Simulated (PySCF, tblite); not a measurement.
# C₄H₇BN₂O₃: geometry, infrared bands and NMR shifts

Wanted: the infrared bands and NMR shifts of C₄H₇BN₂O₃ (`C[C@@H](OB(O)C#N)C(N)=O`), by calculation.

The runs use tblite 0.8.0 and PySCF 2.14.0, with density-fitted response routines of our own; the level of theory stands in each step. All values are computed, except where a source is named. Atoms count from 0, in the outputs and in this text.

## 1. Starting geometry

17 atoms, charge 0, multiplicity 1; geometry from: force field or distance geometry start.

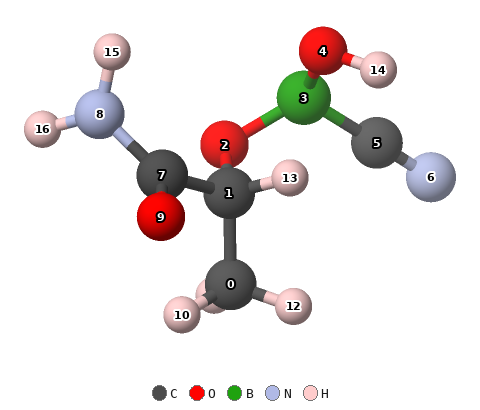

The starting geometry (carbon dark grey, oxygen red, boron green, nitrogen light blue, hydrogen pink), atoms numbered; sticks join atoms by distance.

## 2. Relaxing the molecule with GFN2-xTB

The job: settings as JSON, then the geometry in Å.

```
{"job": {"kind": "relax", "xc": "GFN2-xTB", "basis": "xTB"}, "charge": 0, "multiplicity": 1}
C     -0.010700    -1.513000    -0.865600
C      0.183700    -0.208900    -0.124600
O     -0.205200    -0.320400     1.208600
B     -1.366200     0.605100     1.342300
O     -1.134800     1.975500     0.912500
C     -2.752600    -0.026300     1.007500
N     -3.780100    -0.509600     0.751300
C      1.579300     0.275800    -0.293200
N      2.437000     0.604800     0.807100
O      2.028300     0.397400    -1.471500
H      0.947900    -1.750300    -1.375600
H     -0.217300    -2.358300    -0.151200
H     -0.855200    -1.365400    -1.550400
H     -0.514700     0.531100    -0.577000
H     -1.825900     2.186800     0.224300
H      2.381000     1.574100     1.224900
H      3.098600    -0.086400     1.207200
```

Launch:

```sh
$ OMP_NUM_THREADS=1 python probes_run.py task.json out
```

This one command runs all jobs of the session in turn.

Standard output:

```text
step      E/eV     max force
  0    -852.55371    4.710
  1    -852.99746    6.275
  2    -853.23091    5.049
  3    -853.35304    3.545
  4    -853.48970    0.776
  5    -853.54969    0.858
  6    -853.61721    1.193
  7    -853.70846    0.833
  8    -853.80465    0.978
  9    -853.92604    1.054
 10    -854.05625    1.419
 11    -854.19488    1.267
 12    -854.29816    0.896
 13    -854.31378    2.259
 14    -854.46064    0.928
 15    -854.52248    0.698
 16    -854.62149    0.627
 17    -854.65894    0.650
 18    -854.75703    0.719
 19    -854.82809    0.951
 20    -854.91607    1.313
 21    -855.01408    1.431
 22    -855.11348    0.740
 23    -855.21247    0.968
 24    -855.18699    2.457
 25    -855.29789    0.616
 26    -855.33170    0.435
 27    -855.37727    0.449
 28    -855.39025    0.581
 29    -855.40754    0.600
 30    -855.41820    0.321
 31    -855.42655    0.270
 32    -855.43322    0.402
 33    -855.44242    0.350
 34    -855.46416    0.435
 35    -855.48427    0.485
 36    -855.50500    0.393
 37    -855.52349    0.333
 38    -855.53943    0.281
 39    -855.55139    0.267
 40    -855.56109    0.227
 41    -855.57235    0.360
 42    -855.58783    0.347
 43    -855.61534    0.458
 44    -855.62735    0.425
 45    -855.63812    0.402
 46    -855.64697    0.351
 47    -855.66334    0.335
 48    -855.68565    0.496
 49    -855.70839    0.644
 50    -855.72462    0.354
 51    -855.73681    0.964
 52    -855.75221    0.512
 53    -855.76666    0.495
 54    -855.78431    1.208
 55    -855.78542    1.180
 56    -855.79732    0.164
 57    -855.80060    0.404
 58    -855.80610    0.581
 59    -855.81123    0.339
 60    -855.81621    0.223
 61    -855.82005    0.271
 62    -855.82309    0.189
 63    -855.82688    0.208
 64    -855.83258    0.198
 65    -855.83818    0.144
 66    -855.84246    0.130
 67    -855.84490    0.124
 68    -855.84620    0.114
 69    -855.84762    0.155
 70    -855.84935    0.104
 71    -855.85113    0.111
 72    -855.85256    0.117
 73    -855.85369    0.152
 74    -855.85480    0.101
 75    -855.85609    0.078
 76    -855.85797    0.118
 77    -855.85932    0.112
 78    -855.86057    0.058
 79    -855.86121    0.054
 80    -855.86174    0.051
 81    -855.86240    0.072
 82    -855.86305    0.068
 83    -855.86353    0.062
 84    -855.86393    0.056
 85    -855.86448    0.076
 86    -855.86530    0.093
 87    -855.86637    0.090
 88    -855.86756    0.089
 89    -855.86899    0.118
 90    -855.87083    0.116
 91    -855.87317    0.258
 92    -855.87596    0.144
 93    -855.87926    0.192
 94    -855.88081    0.170
 95    -855.88249    0.113
 96    -855.88426    0.094
 97    -855.88638    0.106
 98    -855.88733    0.098
 99    -855.88883    0.126
100    -855.88946    0.216
101    -855.89054    0.081
102    -855.89102    0.091
103    -855.89158    0.073
104    -855.89198    0.091
105    -855.89273    0.078
106    -855.89307    0.087
107    -855.89342    0.065
108    -855.89384    0.053
109    -855.89437    0.062
110    -855.89490    0.055
111    -855.89555    0.077
112    -855.89629    0.082
113    -855.89706    0.093
114    -855.89778    0.091
115    -855.89835    0.076
116    -855.89890    0.079
117    -855.89956    0.068
118    -855.90030    0.100
119    -855.90103    0.124
120    -855.90167    0.105
121    -855.90227    0.069
122    -855.90290    0.102
123    -855.90384    0.091
124    -855.90496    0.104
125    -855.90599    0.121
126    -855.90643    0.057
127    -855.90686    0.045
128    -855.90724    0.100
129    -855.90782    0.124
130    -855.90901    0.107
131    -855.91006    0.119
132    -855.91075    0.082
133    -855.91119    0.108
134    -855.91154    0.103
135    -855.91204    0.098
136    -855.91289    0.111
137    -855.91364    0.097
138    -855.91417    0.083
139    -855.91447    0.048
140    -855.91462    0.054
141    -855.91476    0.031
142    -855.91494    0.031
143    -855.91508    0.036
144    -855.91530    0.037
145    -855.91545    0.034
146    -855.91556    0.031
147    -855.91567    0.028
148    -855.91579    0.025
149    -855.91590    0.029
150    -855.91597    0.022
151    -855.91602    0.017
152    -855.91605    0.014
153    -855.91608    0.019
154    -855.91612    0.023
155    -855.91617    0.037
156    -855.91623    0.033
157    -855.91630    0.030
158    -855.91636    0.028
159    -855.91645    0.036
160    -855.91661    0.050
161    -855.91686    0.057
162    -855.91710    0.043
163    -855.91723    0.022
164    -855.91729    0.021
165    -855.91732    0.016
166    -855.91736    0.016
167    -855.91742    0.015
168    -855.91747    0.019
169    -855.91753    0.022
170    -855.91760    0.021
171    -855.91768    0.023
172    -855.91782    0.033
173    -855.91802    0.045
174    -855.91835    0.065
175    -855.91877    0.087
176    -855.91914    0.083
177    -855.91938    0.080
178    -855.91969    0.045
179    -855.92013    0.049
180    -855.92095    0.061
181    -855.92169    0.097
182    -855.92132    0.166
183    -855.92278    0.107
184    -855.92201    0.354
185    -855.92378    0.116
186    -855.92424    0.078
187    -855.92494    0.061
188    -855.92550    0.068
189    -855.92568    0.033
190    -855.92585    0.072
191    -855.92601    0.047
192    -855.92614    0.041
193    -855.92632    0.042
194    -855.92648    0.052
195    -855.92660    0.032
196    -855.92675    0.040
197    -855.92695    0.064
198    -855.92703    0.047
199    -855.92712    0.030
200    -855.92723    0.032
201    -855.92731    0.026
202    -855.92741    0.025
203    -855.92748    0.032
204    -855.92754    0.024
205    -855.92762    0.029
206    -855.92770    0.022
207    -855.92773    0.024
208    -855.92776    0.014
209    -855.92777    0.009
```

Relaxation path: (not every step is listed)

```csv
step,energy from step 0 (eV),largest force (eV/Å)
0,0.0000,4.7098
1,-0.4438,6.2751
2,-0.6772,5.0493
3,-0.7993,3.5448
4,-0.9360,0.7756
5,-0.9960,0.8584
6,-1.0635,1.1933
7,-1.1547,0.8325
8,-1.2509,0.9781
27,-2.8236,0.4493
46,-3.0933,0.3510
65,-3.2845,0.1435
84,-3.3102,0.0556
103,-3.3379,0.0726
122,-3.3492,0.1024
141,-3.3610,0.0312
160,-3.3629,0.0502
179,-3.3664,0.0486
198,-3.3733,0.0468
204,-3.3738,0.0244
205,-3.3739,0.0295
206,-3.3740,0.0220
207,-3.3740,0.0239
208,-3.3741,0.0139
209,-3.3741,0.0091
```

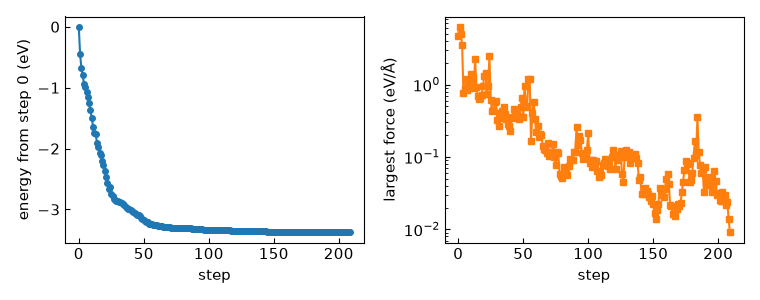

Energy and force, step by step.

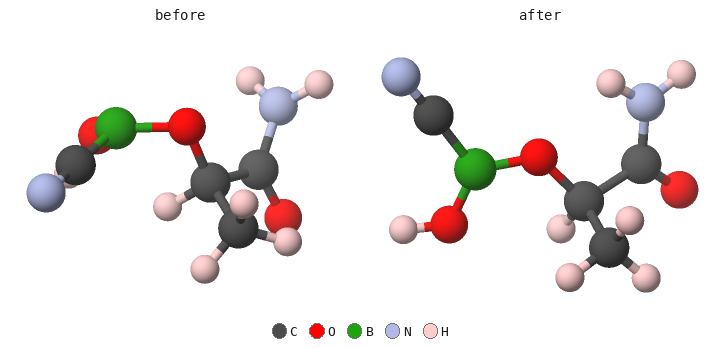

The geometry before (left) and after (right).

Close pairs (by a distance rule), those that changed most:

```csv
bond,before (Å),after (Å),change (Å)
O2–B3,1.491,1.342,-0.149
B3–O4,1.455,1.353,-0.101
C7–N8,1.433,1.344,-0.089
C7–O9,1.267,1.209,-0.057
N8–H15,1.057,1.006,-0.051
C1–C7,1.487,1.536,+0.049
O4–H14,0.998,0.956,-0.042
C0–H11,1.126,1.088,-0.038
```

The end geometry stands in the next job.

## 3. Vibrational analysis with GFN2-xTB

The job: settings as JSON, then the geometry in Å.

```
{"job": {"kind": "ir", "xc": "GFN2-xTB", "basis": "xTB"}, "charge": 0, "multiplicity": 1}
C      0.173954    -1.265578    -1.209272
C      0.436807     0.048471    -0.472557
O     -0.385033     0.146500     0.681529
B     -1.612352     0.688851     0.664935
O     -2.160793     1.193960    -0.464595
C     -2.359235     0.712037     2.027450
N     -2.941508     0.747158     3.014226
C      1.917611     0.103997    -0.070039
N      2.141983    -0.100872     1.239144
O      2.789726     0.282599    -0.888704
H      0.866185    -1.351664    -2.041732
H      0.320103    -2.105309    -0.532989
H     -0.847035    -1.283206    -1.582884
H      0.234395     0.888234    -1.147350
H     -3.030490     1.585303    -0.403576
H      1.365579    -0.202850     1.870101
H      3.083104    -0.075599     1.592920
```

Standard output:

```text
mode    cm-1     km/mol
  1      26.1      1.08
  2      33.1     13.60
  3      66.3      5.30
  4      89.8      3.24
  5     160.1      4.70
  6     207.9      0.84
  7     211.7      1.58
  8     251.8     14.60
  9     272.8     16.10
 10     379.5    106.69
 11     381.7     80.41
 12     412.3    102.23
 13     458.5      5.32
 14     512.0      8.79
 15     538.9     63.45
 16     546.9     21.89
 17     571.1      2.68
 18     586.6    127.42
 19     683.1     12.08
 20     746.1      4.51
 21     825.2      5.50
 22     907.0    104.59
 23     961.7     81.85
 24    1030.0     51.50
 25    1047.5     15.80
 26    1088.6      7.09
 27    1117.3      8.19
 28    1202.1    296.48
 29    1257.0      3.46
 30    1285.1    111.47
 31    1291.5     68.76
 32    1311.7    491.90
 33    1387.2      4.32
 34    1432.4    139.54
 35    1472.9     11.40
 36    1482.7      2.39
 37    1778.7    541.89
 38    2370.7     21.88
 39    2924.3     18.80
 40    3035.6     22.27
 41    3038.3     18.29
 42    3057.3      9.05
 43    3464.8     25.48
 44    3538.4     20.80
 45    3649.3     36.47
```

The strongest bands and the atoms that carry them (share of the mass-weighted mode):

```csv
cm⁻¹,km/mol,atoms
380,106.7,"H16 20 %, H15 18 %, C5 16 %, N6 13 %"
587,127.4,"B3 60 %, C5 19 %"
907,104.6,"H14 32 %, H10 17 %, C1 11 %, O2 11 %"
1202,296.5,"B3 65 %, O4 20 %"
1285,111.5,"H13 56 %, C7 14 %"
1312,491.9,"B3 62 %, O2 24 %"
1432,139.5,"H15 35 %, N8 25 %, H16 24 %, C7 12 %"
1779,541.9,"C7 64 %, O9 32 %"
```

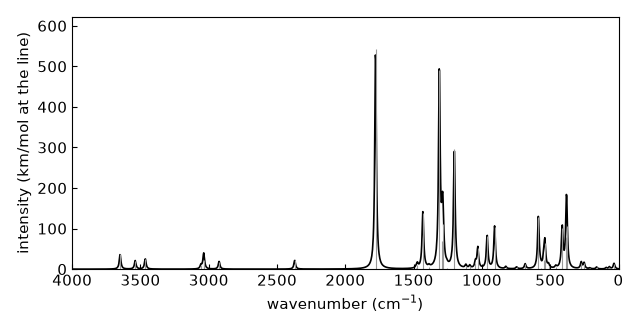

The infrared spectrum from these modes, unscaled. Lines are broadened to a width of 14 cm⁻¹ (Lorentzian).

## 4. Shielding tensors: PBE0/pcSseg-1

The job, as its differences from that of step 3:

```diff
@@ -1,2 +1,2 @@
-{"job": {"kind": "ir", "xc": "GFN2-xTB", "basis": "xTB"}, "charge": 0, "multiplicity": 1}
+{"job": {"kind": "nmr", "xc": "PBE0", "basis": "pcSseg-1"}, "charge": 0, "multiplicity": 1}
 C      0.173954    -1.265578    -1.209272
```

With the program's defaults for keys left out, this is: GIAO PBE0/pcSseg-1 NMR shielding, non-relativistic, gas phase.

Standard output:

```text
coarse grid: 15152 points
cycle   1  E = -515.8197565438  dE =  1.676e+00  |g| = 1.149e+00  |ddm| = 3.697e+00
cycle   2  E = -515.1940569949  dE =  6.257e-01  |g| = 2.131e+00  |ddm| = 2.526e+00
cycle   3  E = -516.0454159223  dE = -8.514e-01  |g| = 3.500e-01  |ddm| = 1.943e+00
cycle   4  E = -516.0676255250  dE = -2.221e-02  |g| = 1.099e-01  |ddm| = 2.955e-01
cycle   5  E = -516.0695392519  dE = -1.914e-03  |g| = 4.075e-02  |ddm| = 8.116e-02
cycle   6  E = -516.0698212609  dE = -2.820e-04  |g| = 1.799e-02  |ddm| = 3.008e-02
cycle   7  E = -516.0698858722  dE = -6.461e-05  |g| = 4.444e-03  |ddm| = 1.189e-02
cycle   8  E = -516.0698897443  dE = -3.872e-06  |g| = 1.113e-03  |ddm| = 3.520e-03
final grid: 149256 points
cycle   9  E = -516.1555248396  dE = -2.841e-05  |g| = 1.563e-02  |ddm| = 2.904e-02
cycle  10  E = -516.1554329579  dE =  9.188e-05  |g| = 2.737e-02  |ddm| = 2.714e-02
cycle  11  E = -516.1555683276  dE = -1.354e-04  |g| = 3.096e-03  |ddm| = 1.901e-02
cycle  12  E = -516.1555701133  dE = -1.786e-06  |g| = 4.262e-04  |ddm| = 2.359e-03
cycle  13  E = -516.1555701397  dE = -2.637e-08  |g| = 1.909e-04  |ddm| = 3.811e-04
cycle  14  E = -516.1555701461  dE = -6.476e-09  |g| = 7.292e-05  |ddm| = 1.555e-04
cycle  15  E = -516.1555701470  dE = -9.027e-10  |g| = 3.140e-05  |ddm| = 5.296e-05
converged SCF energy = -516.1555701470

GIAO shielding tensors (ppm)
atom      isotropic    diamagn.    paramagn.     s11        s22        s33       span
  0 C      162.937     248.328     -85.391    140.804    161.735    186.270     45.466
  1 C      111.092     244.865    -133.773     84.088    104.377    144.809     60.721
  2 O      175.175     399.323    -224.148     57.550    193.099    274.878    217.328
  3 B       85.611     195.607    -109.996     61.642     95.439     99.751     38.108
  4 O      201.263     387.893    -186.630     66.020    250.742    287.028    221.009
  5 C       62.398     261.378    -198.980    -55.296    -46.993    289.483    344.779
  6 N      -76.464     337.895    -414.359   -280.958   -244.582    296.148    577.106
  7 C       14.197     247.600    -233.403    -75.447     23.607     94.430    169.877
  8 N      156.686     323.987    -167.301     58.109    179.055    232.894    174.785
  9 O      -57.989     397.592    -455.580   -325.380   -191.135    342.550    667.930
 10 H       29.915      29.190       0.725     25.392     28.041     36.313     10.922
 11 H       30.381      30.105       0.275     26.991     28.978     35.173      8.182
 12 H       30.182      30.292      -0.111     25.921     29.344     35.280      9.359
 13 H       26.794      31.589      -4.796     22.706     28.079     29.596      6.890
 14 H       26.632      28.510      -1.877     21.268     22.854     35.774     14.506
 15 H       25.278      34.280      -9.001     18.421     28.232     29.183     10.762
 16 H       27.013      29.181      -2.168     22.455     23.208     35.376     12.920
```

Wall time 40 s (1 thread of Arm Neoverse V1, shared host); peak memory 0.91 GiB.

The references, computed at this level on geometries of the same kind, shield at (ppm): 1H TMS 31.72, 13C TMS 186.9, 15N NH3 267.7, 17O H2O 336.1, 11B BF3·OEt2 100.1. Their shielding less the atom's gives the shift. The references are single molecules in the gas phase, so shifts against H2O, NH3, PH3, H3PO4 or CFCl3 are not on the usual liquid scales and can be off by tens of ppm. Atoms listed in one row are averaged.

```csv
atoms,environment,σ (ppm),δ (ppm),δ scaled to CDCl3
C7,amide carbonyl carbon,14.2,172.7,166.7
C5,nitrile carbon,62.4,124.5,119.6
C1,"sp3 CH bonded to O, α to a carbonyl",111.1,75.8,72.1
C0,methyl carbon,162.9,24.0,21.5
H15,hydrogen on an amide-type nitrogen,25.28,6.44,–
H14,hydrogen on an oxygen bonded to B,26.63,5.08,–
H13,"hydrogen on an sp3 CH bonded to O, α to a carbonyl",26.79,4.92,4.75
H16,hydrogen on an amide-type nitrogen,27.01,4.70,–
"H10, H11, H12",hydrogen on a methyl carbon,30.16,1.56,1.57
O9,amide-type carbonyl oxygen,-58.0,394.1,–
O2,"oxygen bonded to C, B",175.2,160.9,–
O4,"oxygen bonded to B, H",201.3,134.8,–
B3,"boron bonded to C, 2 O",85.6,14.5,–
N6,nitrile nitrogen,-76.5,344.2,–
N8,amide-type nitrogen,156.7,111.0,–
```

The scaled column applies a straight-line fit of computed shieldings to shifts measured in CDCl3 (root-mean-square error 0.16 ppm for H, 1.9 ppm for C).

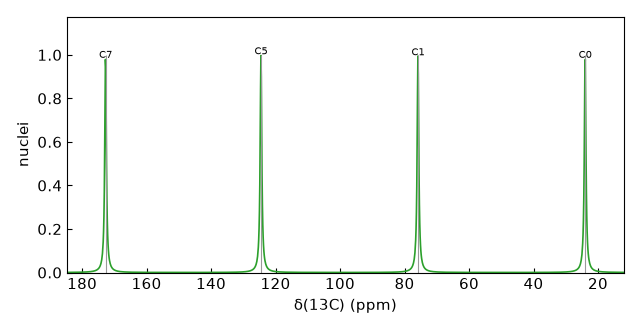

13C lines at the computed shifts, without couplings. Lines are broadened to a width of 0.59 ppm (Lorentzian).

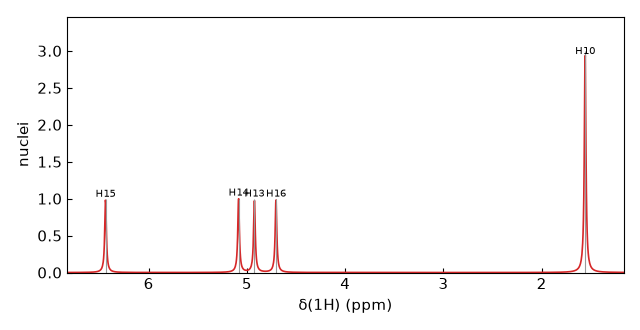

1H lines at the computed shifts, without couplings. Lines are broadened to a width of 0.02 ppm (Lorentzian).

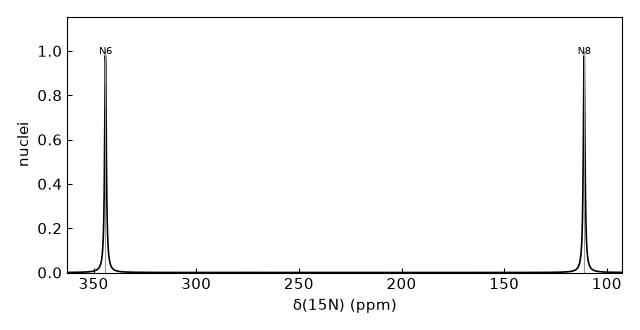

15N lines at the computed shifts, without couplings. Lines are broadened to a width of 0.93 ppm (Lorentzian).

The run also stored atomic charges by several schemes (e):

```csv
atoms,Mulliken,IAO,Hirshfeld,ESP fit
C0,-0.23,-0.43,-0.12,-0.42
C1,0.01,0.04,0.05,0.26
O2,-0.52,-0.39,-0.15,-0.46
B3,0.66,0.47,0.28,0.58
O4,-0.39,-0.53,-0.23,-0.60
C5,-0.12,0.00,0.00,0.15
N6,-0.21,-0.19,-0.19,-0.38
C7,0.39,0.44,0.17,0.61
N8,-0.38,-0.50,-0.17,-0.84
O9,-0.43,-0.51,-0.30,-0.55
```

Mulliken charges:

C0 -0.23; C1 0.01; O2 -0.52; B3 0.66; O4 -0.39; C5 -0.12; N6 -0.21; C7 0.39; N8 -0.38; O9 -0.43; H10 0.15; H11 0.12; H12 0.13; H13 0.15; H14 0.26; H15 0.22; H16 0.20

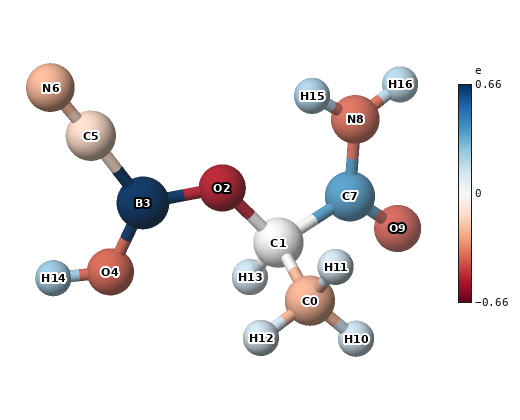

Mulliken charges, as colours on the atoms.

Mayer bond orders: C0–C1 1.04, C1–O2 0.79, O2–B3 1.19, B3–O4 1.23, B3–C5 0.87, C5–N6 2.93, C1–C7 0.94, C7–N8 1.23, C7–O9 1.94.

## 5. Results

| quantity | value |
| --- | --- |
| strongest single infrared mode (GFN2-xTB) | 1779 cm⁻¹, 542 km/mol |
| zero-point energy (GFN2-xTB) | 75.9 kcal/mol |
| 13C shifts against TMS (PBE0/pcSseg-1) | 172.7, 124.5, 75.8, 24.0 ppm |
| 1H shifts against TMS (PBE0/pcSseg-1, means over atoms taken as alike) | 6.44, 5.08, 4.92, 4.70, 1.56 ppm |
| 17O shifts against H2O (PBE0/pcSseg-1) | 394.1, 160.9, 134.8 ppm |
| 11B shifts against BF3·OEt2 (PBE0/pcSseg-1) | 14.5 ppm |
| 15N shifts against NH3 (PBE0/pcSseg-1) | 344.2, 111.0 ppm |

**Reading.** Over 209 steps the energy fell by 3.374 eV; of the close pairs, O2–B3 changed most, 1.491 to 1.342 Å. All 45 modes are real, so the xTB geometry is a minimum. The strongest single mode, at 1779 cm⁻¹, moves mainly C7 and O9. GFN2-xTB is a fitted tight-binding method: band positions and strengths are rough. Its intensities can rank the bands wrongly. C7 (amide carbonyl carbon) lies farthest downfield among carbon, at 172.7 ppm; it is a carbonyl in resonance with an O or N lone pair, the region of acids, esters and amides. At PBE0/pcSseg-1: The largest span, 668 ppm, is at O9, where the paramagnetic term is -456 ppm.
